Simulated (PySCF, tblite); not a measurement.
# C₅H₆NOSe radical: geometry, infrared bands and EPR parameters

What infrared bands and EPR parameters should C₅H₆NOSe radical (`N#C[C@H]1[CH][Se]CCO1`) show?

The runs use tblite 0.8.0 and PySCF 2.14.0, with density-fitted response routines of our own; the level of theory stands in each step. All values are computed, except where a source is named. Atoms are numbered from 0 throughout.

**1. Starting geometry**

14 atoms, charge 0, multiplicity 2; geometry from: force field or distance geometry start.

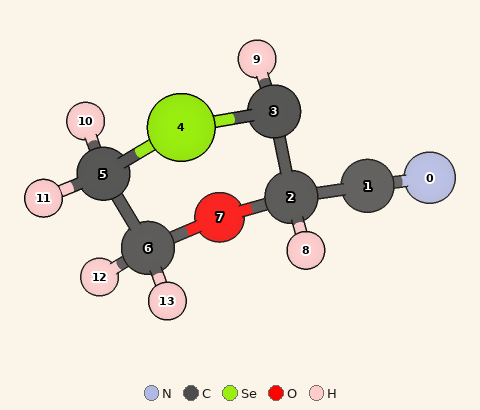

The starting geometry (nitrogen light blue, carbon dark grey, selenium green, oxygen red, hydrogen pink), atoms numbered.

**2. Optimising the geometry with GFN2-xTB**

The job: settings as JSON, then the geometry in Å.

```
{"job": {"kind": "relax", "xc": "GFN2-xTB", "basis": "xTB"}, "charge": 0, "multiplicity": 2}
N      3.496900    -1.086800    -0.709900
C      2.439500    -0.787600    -0.313200
C      1.131700    -0.427000     0.213200
C      1.118300     1.079900     0.512700
Se    -0.539500     1.572300     1.420100
C     -1.607900     0.750500     0.000300
C     -1.150200    -0.686600    -0.235800
O      0.161400    -0.728800    -0.771700
H      0.971000    -1.010600     1.146600
H      1.233700     1.669000    -0.404300
H     -1.500300     1.338300    -0.934700
H     -2.673100     0.758000     0.313600
H     -1.847400    -1.149400    -0.958400
H     -1.234800    -1.291400     0.699200
```

Command:

```sh
> OMP_NUM_THREADS=1 python probes_run.py task.json out
```

One launch serves the whole session: the jobs run in the order shown.

Standard output:

```text
step      E/eV     max force
  0    -647.03578    3.219
  1    -646.83350   11.207
  2    -647.17595    0.806
  3    -647.20333    0.585
  4    -647.24574    0.493
  5    -647.26014    0.494
  6    -647.30032    0.491
  7    -647.31525    0.397
  8    -647.33432    0.336
  9    -647.35953    0.486
 10    -647.39348    0.690
 11    -647.42986    0.709
 12    -647.46287    0.459
 13    -647.48590    0.421
 14    -647.50628    0.679
 15    -647.52284    0.638
 16    -647.54417    0.548
 17    -647.55829    0.393
 18    -647.57472    0.404
 19    -647.59479    0.419
 20    -647.61378    0.435
 21    -647.62536    0.328
 22    -647.61504    1.124
 23    -647.64013    0.243
 24    -647.64591    0.213
 25    -647.66404    0.272
 26    -647.66918    0.243
 27    -647.68354    0.196
 28    -647.68897    0.208
 29    -647.68981    0.298
 30    -647.69349    0.147
 31    -647.69531    0.135
 32    -647.69745    0.120
 33    -647.69833    0.076
 34    -647.69981    0.097
 35    -647.70160    0.118
 36    -647.70409    0.131
 37    -647.70636    0.135
 38    -647.70848    0.125
 39    -647.71061    0.105
 40    -647.71282    0.147
 41    -647.71482    0.135
 42    -647.71637    0.098
 43    -647.71758    0.100
 44    -647.71877    0.109
 45    -647.72024    0.119
 46    -647.72191    0.126
 47    -647.72357    0.096
 48    -647.72511    0.095
 49    -647.72661    0.103
 50    -647.72822    0.103
 51    -647.72994    0.117
 52    -647.73164    0.123
 53    -647.73309    0.099
 54    -647.73411    0.073
 55    -647.73473    0.059
 56    -647.73522    0.078
 57    -647.73582    0.093
 58    -647.73657    0.082
 59    -647.73733    0.082
 60    -647.73793    0.092
 61    -647.73842    0.080
 62    -647.73885    0.065
 63    -647.73926    0.047
 64    -647.73943    0.046
 65    -647.73956    0.042
 66    -647.73968    0.032
 67    -647.73988    0.045
 68    -647.74008    0.051
 69    -647.74024    0.041
 70    -647.74033    0.025
 71    -647.74041    0.022
 72    -647.74047    0.026
 73    -647.74052    0.023
 74    -647.74055    0.014
 75    -647.74057    0.011
 76    -647.74059    0.016
 77    -647.74061    0.021
 78    -647.74063    0.020
 79    -647.74064    0.012
 80    -647.74064    0.006
```

Step by step: (not every step is listed) (the energy doesn't fall at every step)

| step | energy from step 0 (eV) | largest force (eV/Å) |
| --- | --- | --- |
| 0 | 0.0000 | 3.2192 |
| 1 | 0.2023 | 11.2066 |
| 2 | -0.1402 | 0.8061 |
| 3 | -0.1676 | 0.5850 |
| 4 | -0.2100 | 0.4926 |
| 5 | -0.2244 | 0.4937 |
| 6 | -0.2645 | 0.4911 |
| 7 | -0.2795 | 0.3967 |
| 8 | -0.2985 | 0.3358 |
| 14 | -0.4705 | 0.6793 |
| 20 | -0.5780 | 0.4346 |
| 26 | -0.6334 | 0.2432 |
| 32 | -0.6617 | 0.1197 |
| 38 | -0.6727 | 0.1251 |
| 44 | -0.6830 | 0.1086 |
| 50 | -0.6924 | 0.1026 |
| 56 | -0.6994 | 0.0779 |
| 62 | -0.7031 | 0.0652 |
| 68 | -0.7043 | 0.0507 |
| 74 | -0.7048 | 0.0140 |
| 75 | -0.7048 | 0.0112 |
| 76 | -0.7048 | 0.0158 |
| 77 | -0.7048 | 0.0209 |
| 78 | -0.7048 | 0.0196 |
| 79 | -0.7049 | 0.0123 |
| 80 | -0.7049 | 0.0064 |

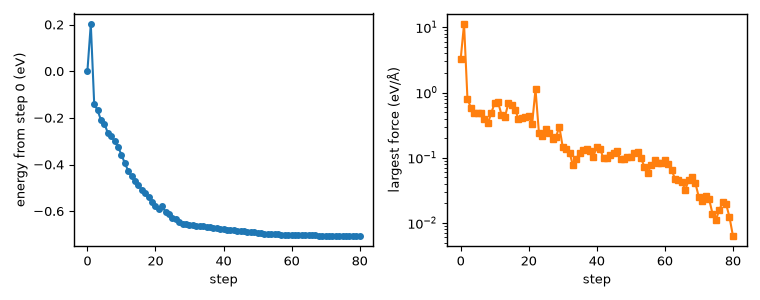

Energy and force, step by step.

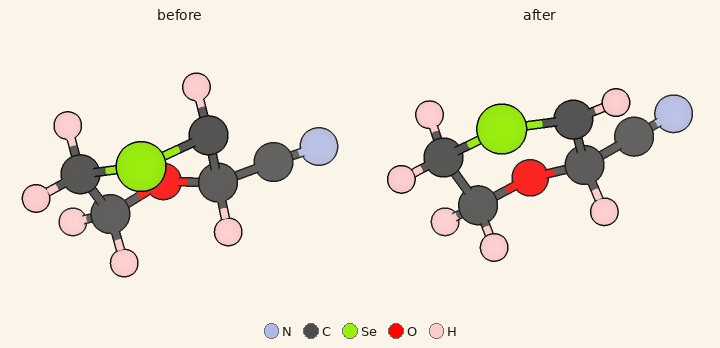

Before and after, at one scale.

Close pairs (by a distance rule), those that changed most:

| bond | before (Å) | after (Å) | change (Å) |
| --- | --- | --- | --- |
| C3–Se4 | 1.953 | 1.847 | -0.106 |
| C2–C3 | 1.536 | 1.503 | -0.033 |
| N0–C1 | 1.168 | 1.141 | -0.027 |
| C5–H11 | 1.110 | 1.089 | -0.021 |
| C5–H10 | 1.110 | 1.091 | -0.019 |
| Se4–C5 | 1.958 | 1.975 | +0.018 |
| C3–H9 | 1.096 | 1.080 | -0.016 |
| C6–H13 | 1.117 | 1.103 | -0.014 |

The next job starts from the end point, and lists it.

**3. Vibrational analysis with GFN2-xTB**

The job: settings as JSON, then the geometry in Å.

```
{"job": {"kind": "ir", "xc": "GFN2-xTB", "basis": "xTB"}, "charge": 0, "multiplicity": 2}
N      3.343576    -0.840692    -1.117222
C      2.350415    -0.664882    -0.582895
C      1.101913    -0.409289     0.121932
C      1.042909     1.063310     0.418954
Se    -0.540904     1.846221     0.957227
C     -1.700083     0.712899    -0.171616
C     -1.228207    -0.732571    -0.115766
O      0.046848    -0.915379    -0.673908
H      1.146965    -0.995747     1.070691
H      1.931680     1.490877     0.858238
H     -1.635312     1.094302    -1.191649
H     -2.718713     0.808914     0.202324
H     -1.891180    -1.357864    -0.721809
H     -1.250586    -1.100572     0.923332
```

Standard output:

```text
mode    cm-1     km/mol
  1      71.3      0.80
  2     122.1      5.35
  3     144.9      2.30
  4     231.6      2.22
  5     259.5      1.68
  6     340.5      7.29
  7     369.2      1.55
  8     452.1     32.88
  9     478.3      5.73
 10     533.6     14.99
 11     549.5      2.42
 12     627.0      8.88
 13     725.2      2.54
 14     833.3      5.79
 15     881.2     23.10
 16     961.6      7.98
 17     982.9     12.22
 18    1018.6     19.34
 19    1070.8     12.92
 20    1098.7     36.79
 21    1136.9     13.72
 22    1170.4     14.56
 23    1184.1      5.70
 24    1193.2      2.69
 25    1236.5     22.89
 26    1276.7     13.70
 27    1332.7     12.88
 28    1403.2      5.63
 29    1451.5      2.75
 30    2413.0    184.86
 31    2652.2     47.40
 32    2849.2     47.99
 33    2955.7     23.52
 34    2973.4      6.80
 35    2994.2     14.87
 36    3065.5     14.01
```

The strongest bands and the atoms that carry them (share of the mass-weighted mode):

| cm⁻¹ | km/mol | atoms |
| --- | --- | --- |
| 452 | 32.9 | H9 46 %, C1 22 %, C3 18 % |
| 881 | 23.1 | C2 31 %, C3 13 %, O7 12 % |
| 1099 | 36.8 | C2 44 %, O7 19 %, C3 12 % |
| 1236 | 22.9 | H12 21 %, H8 21 %, H10 13 %, H13 11 % |
| 2413 | 184.9 | C1 59 %, N0 40 % |
| 2652 | 47.4 | H8 94 % |
| 2849 | 48.0 | H13 93 % |
| 2956 | 23.5 | H12 93 % |

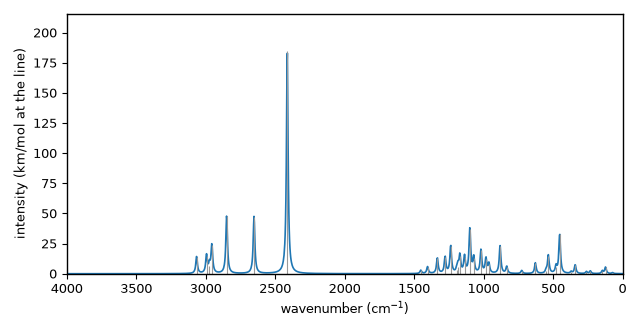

The infrared spectrum from these modes, unscaled. Lines are broadened to a width of 14 cm⁻¹ (Lorentzian).

**4. EPR parameters: B3LYP/def2-TZVP-core+pcH-1**

Same as in step 3 but for these lines:

```diff
@@ -1,2 +1,2 @@
-{"job": {"kind": "ir", "xc": "GFN2-xTB", "basis": "xTB"}, "charge": 0, "multiplicity": 2}
+{"job": {"kind": "epr", "basis": "pcH-1"}, "charge": 0, "multiplicity": 2}
 N      3.343576    -0.840692    -1.117222
```

Level: UKS B3LYP, def2-TZVP-core on Se, pcH-1 on C H N O, non-relativistic, mean-field spin-orbit, GIAO.

Standard output:

```text
UKS, coarse grid
  cycle   1  E = -2725.50813463  |g| = 1.54e+00
  cycle   2  E = -2725.24374385  |g| = 1.13e+00
  cycle   3  E = -2725.37150437  |g| = 8.47e-01
  cycle   4  E = -2725.62307853  |g| = 2.64e-01
  cycle   5  E = -2725.64584390  |g| = 7.59e-02
  cycle   6  E = -2725.64820552  |g| = 1.80e-02
  cycle   7  E = -2725.64831704  |g| = 4.71e-03
  cycle   8  E = -2725.64832746  |g| = 1.98e-03
  cycle   9  E = -2725.64833251  |g| = 9.49e-04
UKS, final grid
  cycle   1  E = -2725.64832486  |g| = 1.37e-03
  cycle   2  E = -2725.64832279  |g| = 2.52e-03
  cycle   3  E = -2725.64832583  |g| = 3.07e-04
  cycle   4  E = -2725.64832586  |g| = 1.13e-04
  cycle   5  E = -2725.64832587  |g| = 6.56e-05
  cycle   6  E = -2725.64832588  |g| = 1.40e-05
E = -2725.64832588 Eh   <S^2> = 0.7551 (exact 0.7500)
g shifts (ppm)      1          2          3
  rmc          -171       -171       -171
  gc             -0         38         25
  oz_so       -1939       4224      23170
  total       -2107       4093      23025
hyperfine (MHz)  atom isotope    a_iso     a_fc   dipolar eigenvalues
    0   14N      -0.10      -0.09     -0.29     -0.12      0.41
    1   13C      18.09      18.11     -1.38     -1.19      2.58
    2   13C     -20.49     -20.57     -3.45     -2.31      5.75
    3   13C     170.36     168.33    -68.36    -67.17    135.53
    4  77Se     -11.68       1.54   -122.79    -90.69    213.47
    5   13C       4.30       4.23     -1.40     -0.42      1.83
    6   13C       5.47       5.49     -0.77     -0.11      0.87
    7   17O      -6.54      -6.51     -2.62      1.06      1.56
    8    1H      99.25      99.25     -4.79     -1.78      6.56
    9    1H     -45.77     -46.25    -30.81     -3.43     34.23
   10    1H       9.52       9.53     -2.28     -1.75      4.03
   11    1H      -1.74      -1.74     -2.05     -1.41      3.46
   12    1H      -0.93      -0.93     -1.15     -0.96      2.10
   13    1H      -0.39      -0.39     -1.84     -1.20      3.04
```

Run time: 4.6 min. Hardware: 1 thread of Arm Neoverse V2, shared host; peak memory 1.3 GiB.

Principal g values 2.00021, 2.00641, 2.02534; g(iso) = 2.01066, against 2.00232 for a free electron.

Hyperfine couplings, nucleus by nucleus at this fixed geometry (no averaging over rotations):

| nuclei | isotope | a(iso) (MHz) | a(iso) (G, at g = 2.0023) | largest dipolar term (MHz) |
| --- | --- | --- | --- | --- |
| C3 | 13C | 170.4 | 60.8 | 135.5 |
| H8 | 1H | 99.2 | 35.4 | 6.6 |
| H9 | 1H | -45.8 | -16.3 | 34.2 |
| C2 | 13C | -20.5 | -7.3 | 5.8 |
| C1 | 13C | 18.1 | 6.5 | 2.6 |
| Se4 | 77Se | -11.7 | -4.2 | 213.5 |
| H10 | 1H | 9.5 | 3.4 | 4.0 |
| O7 | 17O | -6.5 | -2.3 | -2.6 |
| C6 | 13C | 5.5 | 2.0 | 0.9 |
| C5 | 13C | 4.3 | 1.5 | 1.8 |
| H11 | 1H | -1.7 | -0.6 | 3.5 |
| H12 | 1H | -0.9 | -0.3 | 2.1 |
| H13 | 1H | -0.4 | -0.1 | 3.0 |
| N0 | 14N | -0.1 | 0.0 | 0.4 |

Mulliken spin populations:

N0 0.00; C1 0.00; C2 -0.04; C3 0.83; Se4 0.17; C5 0.00; C6 0.00; O7 0.00; H8 0.05; H9 -0.03; H10 0.01; H11 0.00; H12 0.00; H13 0.00

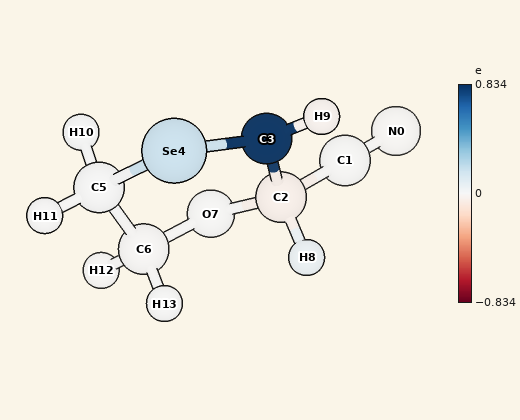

Mulliken spin populations, as colours on the atoms.

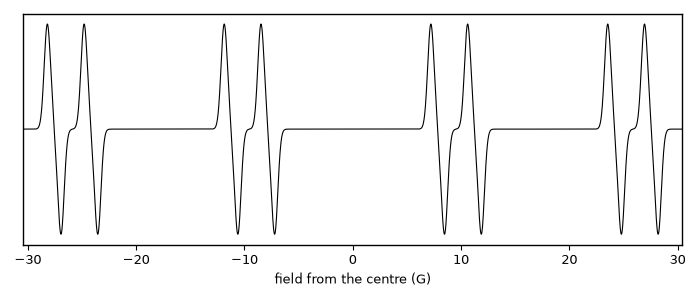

First-order isotropic spectrum (first derivative, main isotopes with spin only, couplings over 0.8 MHz, Gaussian width 0.3 G; couplings of the frozen geometry, rotation of groups not averaged beyond the rows shown).

The fields below are evaluated on a grid from the run's orbitals.

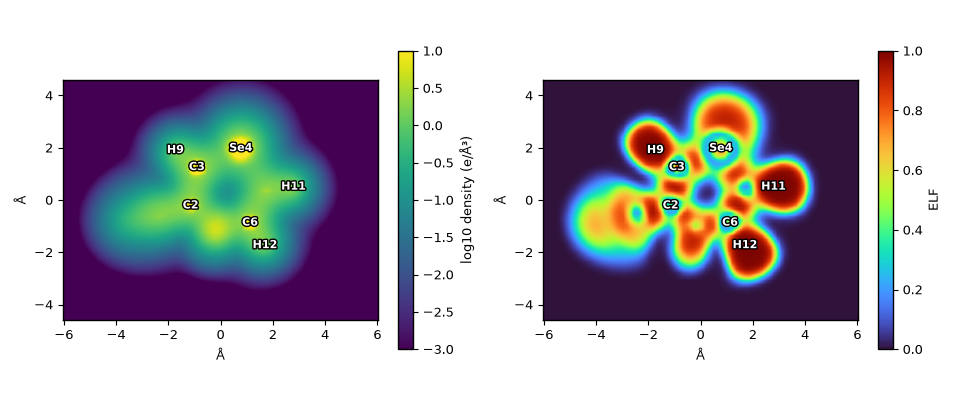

Density (left) and ELF (right) in a plane through or near 7 of the atoms.

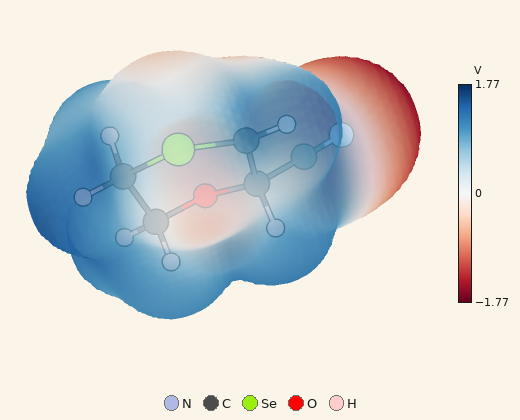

Electrostatic potential on the surface of density 0.002 e/bohr³; red is low, blue high. It runs from -1.77 V near N0 to 1.39 V near H11.

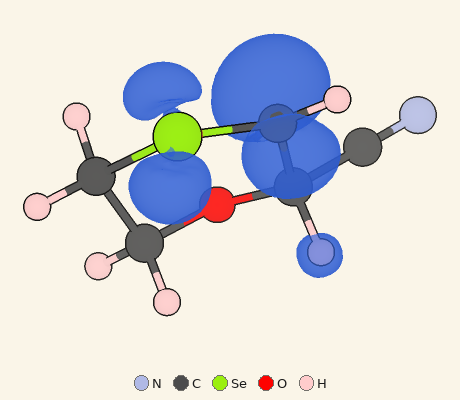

Spin density at ±0.04 e/Å³ (alpha excess blue, beta excess red).

**5. Summary of results**

| quantity | value |
| --- | --- |
| strongest single infrared mode (GFN2-xTB) | 2413 cm⁻¹, 185 km/mol |
| zero-point energy (GFN2-xTB) | 61.5 kcal/mol |
| g(iso) (B3LYP) | 2.01066 |
| ⟨S²⟩ | 0.755 (exact 0.75) |
| largest a(iso) | 13C on C3, 170.4 MHz |
| potential on the surface of density 0.002 e/bohr³, 1st and 99th percentile | -1.77 V and 1.39 V |

The optimisation took 80 steps and gained 0.705 eV; among the close pairs (by a distance rule), C3–Se4 changed most, from 1.953 to 1.847 Å. All 36 modes are real, so the xTB geometry is a minimum. The strongest single mode, at 2413 cm⁻¹, moves mainly C1 and N0. GFN2-xTB is a fitted tight-binding method: band positions and strengths are rough. Its intensities can rank the bands wrongly. Most of the unpaired spin sits on C3 (0.83 e). The isotropic g lies 8.3 ppt above the free-electron value. The hyperfine terms hold no scalar relativity, which the heavier nuclei need. These values are for one conformer; the search (at its own cheap level) found 1 more, at 0.30 kcal/mol, and measured spectra average over such forms.
